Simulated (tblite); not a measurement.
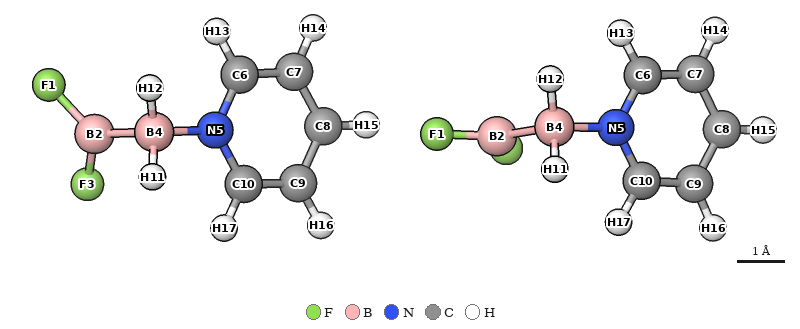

Two geometries of C5H7B2F2N, drawn at one scale. One is the start of a relaxation, the other its converged end. A ball-and-stick model, seen at a tilt.

Theory: GFN2-xTB geometry optimisation, gas phase (tblite 0.8.0). 

### Which geometry has the lower energy?

The right one is the relaxed one. The atom that moves furthest after the best rigid fit is F1 (1.12 Å). Largest moves by element: F 1.12 Å, H 0.21 Å, B 0.12 Å, C 0.09 Å, N 0.08 Å. Some distances before and after: F1–B2 1.453 → 1.329 Å, B2–F3 1.454 → 1.342 Å, N5–C10 1.370 → 1.336 Å, B2–B4 1.670 → 1.692 Å. Bond angles that change, for instance: F1–B2–F3 118.7° → 110.2°, F1–B2–B4 120.5° → 125.7°, N5–C6–H13 121.0° → 115.9°. Groups turn about B2–B4 by about 55°. The energy falls by 0.787 eV in 84 geometry steps.

Cost: the GFN2-xTB geometry optimisation behind this (17 atoms in its input) took 0.97 s of wall time on one thread of Arm Neoverse N1, with a peak memory of 0.18 GiB. The host was shared with other jobs, which can slow a run.
